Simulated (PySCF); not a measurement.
**Run report: C4H10FO (charge +1), NMR shielding calculation**

The run: NMR shielding calculation of C4H10FO, charge +1. Method and program: GIAO PBE/pcSseg-1 NMR shielding, non-relativistic, gas phase (PySCF 2.14.0).

The geometry comes from this level: GFN2-xTB. Figures and captions count atoms from 1; the log counts them from 0 in places.

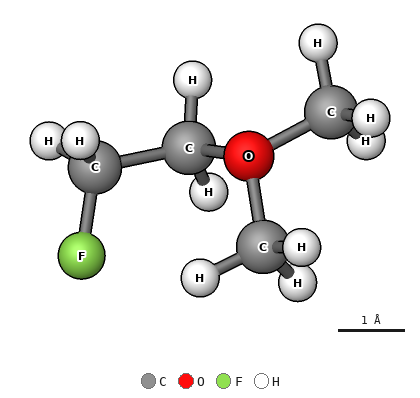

Figure 1. The input geometry (ball-and-stick view, seen at a tilt). Bond lengths as drawn: C–C 1.52 Å, C–F 1.37 Å, C–H 1.09 to 1.10 Å and C–O 1.44 to 1.46 Å.

Input:
```
{"job": {"kind": "nmr", "xc": "PBE", "basis": "pcSseg-1", "pop": false}, "charge": 1, "multiplicity": 1}
C     -0.631722    -0.523380    -1.256840
O     -0.352042     0.431251    -0.203139
C     -1.578104     0.933031     0.373681
C      0.551832    -0.111727     0.812674
C      1.975323    -0.206212     0.275193
F      2.113274    -1.324028    -0.496519
H     -1.205970    -0.012204    -2.028109
H     -1.195633    -1.377795    -0.877284
H      0.307007    -0.867928    -1.687515
H     -1.329876     1.715569     1.089942
H     -2.174105     1.368901    -0.427815
H     -2.145157     0.139969     0.865147
H      0.539734     0.581143     1.655213
H      0.202963    -1.098727     1.136262
H      2.231966     0.657498    -0.347227
H      2.682911    -0.296418     1.104926
```

The first line tells a small driver script what to run in PySCF; the rest is the geometry in Å.

Hardware: 1 CPU thread, shared host.

Command:
```bash
OMP_NUM_THREADS=1 python <driver script> task.json out
```

What the program printed:
```
coarse grid: 12720 points
cycle   1  E = -332.6394514984  dE =  6.954e-01  |g| = 5.040e-01  |ddm| = 3.216e+00
cycle   2  E = -332.5790313476  dE =  6.042e-02  |g| = 8.227e-01  |ddm| = 1.009e+00
cycle   3  E = -332.6801373269  dE = -1.011e-01  |g| = 1.313e-01  |ddm| = 6.718e-01
cycle   4  E = -332.6830083185  dE = -2.871e-03  |g| = 2.522e-02  |ddm| = 9.099e-02
cycle   5  E = -332.6831467668  dE = -1.384e-04  |g| = 8.190e-03  |ddm| = 2.396e-02
cycle   6  E = -332.6831617056  dE = -1.494e-05  |g| = 1.688e-03  |ddm| = 6.707e-03
cycle   7  E = -332.6831621603  dE = -4.547e-07  |g| = 7.847e-04  |ddm| = 1.342e-03
final grid: 121368 points
cycle   8  E = -332.7568721610  dE = -9.290e-06  |g| = 2.456e-02  |ddm| = 3.338e-02
cycle   9  E = -332.7565923020  dE =  2.799e-04  |g| = 4.727e-02  |ddm| = 3.418e-02
cycle  10  E = -332.7569808029  dE = -3.885e-04  |g| = 4.631e-03  |ddm| = 2.265e-02
cycle  11  E = -332.7569855815  dE = -4.779e-06  |g| = 3.966e-04  |ddm| = 3.546e-03
cycle  12  E = -332.7569856033  dE = -2.177e-08  |g| = 2.299e-04  |ddm| = 4.259e-04
cycle  13  E = -332.7569856111  dE = -7.748e-09  |g| = 3.608e-05  |ddm| = 1.484e-04
cycle  14  E = -332.7569856113  dE = -2.174e-10  |g| = 1.208e-05  |ddm| = 3.347e-05
```

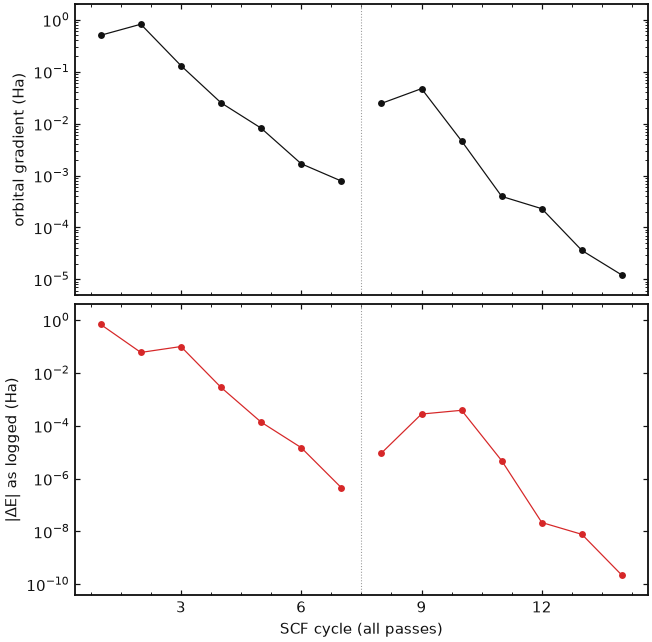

Figure 2. Convergence of the self-consistent field: orbital gradient and size of the energy change against the SCF cycle. The dotted line marks the change from a coarse to the final integration grid. The first 7 cycles use a coarse grid, the final grid takes over at cycle 8, and the field converges after 14 cycles in all.

```
converged SCF energy = -332.7569856113

GIAO shielding tensors (ppm)
atom      isotropic    diamagn.    paramagn.     s11        s22        s33       span
  0 C      102.165     250.922    -148.757     58.891     66.508    181.096    122.205
  1 O      279.615     398.506    -118.892    232.466    280.869    325.509     93.043
  2 C      101.618     248.467    -146.849     52.545     69.118    183.191    130.646
  3 C       83.648     253.260    -169.612     41.220     64.050    145.674    104.454
  4 C       94.612     242.398    -147.785     65.749     77.111    140.977     75.228
  5 F      392.382     472.736     -80.354    336.484    382.857    457.805    121.321
  6 H       27.104      29.474      -2.370     23.830     24.422     33.061      9.230
  7 H       27.438      30.570      -3.132     23.918     25.589     32.807      8.889
  8 H       26.182      30.169      -3.988     21.294     26.495     30.755      9.461
  9 H       27.076      29.018      -1.942     23.661     24.218     33.350      9.688
 10 H       27.057      28.495      -1.438     23.818     24.145     33.209      9.390
 11 H       27.214      29.406      -2.192     23.884     24.890     32.869      8.984
 12 H       27.042      31.521      -4.479     22.859     26.866     31.401      8.542
 13 H       26.767      31.657      -4.891     22.707     26.323     31.270      8.563
 14 H       25.876      28.518      -2.642     22.018     26.062     29.547      7.529
 15 H       25.943      26.209      -0.266     21.370     25.922     30.537      9.167
```

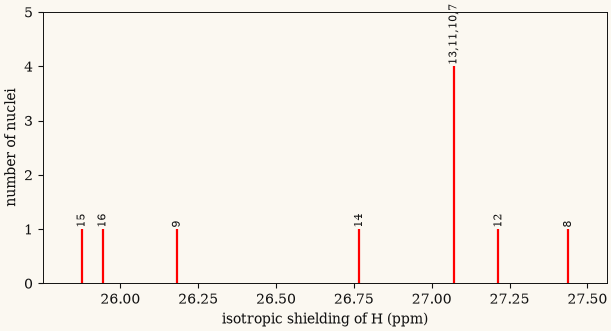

Figure 3. Isotropic shieldings of the hydrogen nuclei in this fixed geometry, labelled by atom number; shielding grows to the right, so chemical shift grows to the left. The least shielded is H15 (25.9 ppm), the most shielded H8 (27.4 ppm).

Results in brief:

| quantity | value |
| --- | --- |
| outcome | converged |
| total energy | −332.756986 hartree |
| HOMO | −12.51 eV |
| LUMO | −5.51 eV |
| isotropic shielding, C | 83.6 to 102.2 ppm |
| isotropic shielding, O | 279.6 ppm |
| isotropic shielding, F | 392.4 ppm |
| isotropic shielding, H | 25.9 to 27.4 ppm |
| wall time | 33 s |
| peak memory | 0.68 GiB |

Settings chosen away from the usual ones: PBE/pcSseg-1.

Hardware: one thread of Arm Neoverse N1. The machine was shared with other jobs.
